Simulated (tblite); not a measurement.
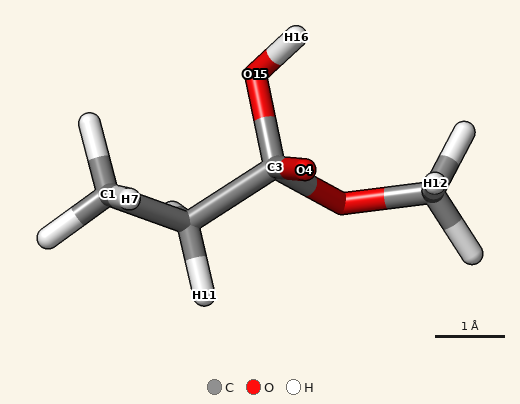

The structure as given in the input (stick view, seen at a tilt; atoms are numbered from 1 in the order of the input). Bond lengths as drawn: C–C 1.52 to 1.55 Å, C–H 1.09 to 1.10 Å, C–O 1.26 to 1.53 Å and H–O 0.96 Å.

Frequency calculation of C$_{4}$H$_{9}$O$_{3}$ (charge −1)

- system: C$_{4}$H$_{9}$O$_{3}$, charge −1
- method: GFN2-xTB harmonic vibrations, gas phase (tblite 0.8.0)

Input:
```
{"job": {"kind": "ir", "xc": "GFN2-xTB", "basis": "xTB"}, "charge": -1, "multiplicity": 1}
C     -2.247468     0.405334     0.257081
C     -1.072613    -0.265606    -0.434555
C      0.262700     0.400658    -0.006043
O      0.561656     0.429018     1.219122
O      1.262552    -0.378051    -0.868419
C      2.545829    -0.358525    -0.348594
H     -2.066555     0.408191     1.329959
H     -3.186167    -0.114929     0.050335
H     -2.331827     1.436634    -0.078110
H     -1.149736    -0.191252    -1.518900
H     -1.010952    -1.317387    -0.151413
H      2.478339    -0.111793     0.723509
H      3.185572     0.386857    -0.854022
H      3.005021    -1.349546    -0.463650
O      0.245610     1.723405    -0.631516
H      0.853444     2.237689    -0.088588
```

The first line tells a small driver script what to run in tblite; the rest is the geometry in Å.

Run on 1 CPU thread, shared host.

Launch command:
```bash
OMP_NUM_THREADS=1 python <driver script> task.json out
```

Output:
```
mode    cm-1     km/mol
  1      55.8      6.66
  2      84.7      1.34
  3     173.2      2.48
  4     193.9      0.42
  5     200.3      2.82
  6     261.6     29.60
  7     321.4     36.05
  8     352.8     33.16
  9     383.6     13.24
 10     461.0      4.16
 11     511.0     44.46
 12     574.2    108.58
 13     722.6    149.72
 14     759.0    264.06
 15     828.6     71.90
 16     917.1    237.21
 17    1024.7     12.49
 18    1072.5     61.90
 19    1089.7     92.89
 20    1107.9      2.13
 21    1140.3     21.89
 22    1152.0     35.65
 23    1155.8     10.90
 24    1233.2     10.68
 25    1295.8      6.40
 26    1369.3     22.94
 27    1381.1      3.54
 28    1472.4    140.61
 29    1474.1    205.30
 30    1482.6     99.62
 31    1494.4     30.00
 32    1501.6     18.61
 33    1514.9     22.20
 34    2780.3    167.39
 35    2830.8     41.61
 36    2872.7    161.97
 37    2945.3    129.23
 38    2975.5     81.02
 39    2988.7     58.05
 40    3024.9     59.29
 41    3029.6     41.99
 42    3554.7      4.69
ZPE 333.553  H(298)-E 359.427  G(298)-E 247.945 kJ/mol  S 373.91 J/(mol K)
```

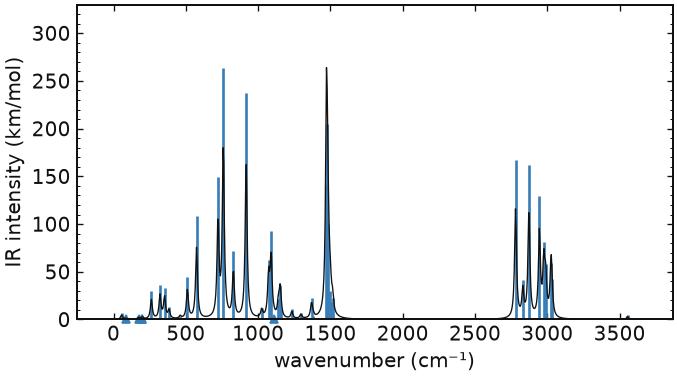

Harmonic infrared spectrum, unscaled: sticks (degenerate modes added up, dark ones marked on the axis) with a Lorentzian envelope of 16 cm⁻¹ full width, scaled to the tallest stick. 42 modes from 56 to 3555 cm⁻¹, none imaginary. The strongest line is at 759 cm⁻¹ (264 km/mol).

Summary:

```csv
quantity,value
outcome,converged
total energy,−695.4769 eV
zero-point energy,79.7210 kcal/mol
peak memory,0.48 GiB
```

A run of the GFN2-xTB harmonic vibrations calculation behind this (16 atoms in its input) needed 0.36 s (wall time) on one thread of Arm Neoverse V2. The machine was shared, so the time is rough.
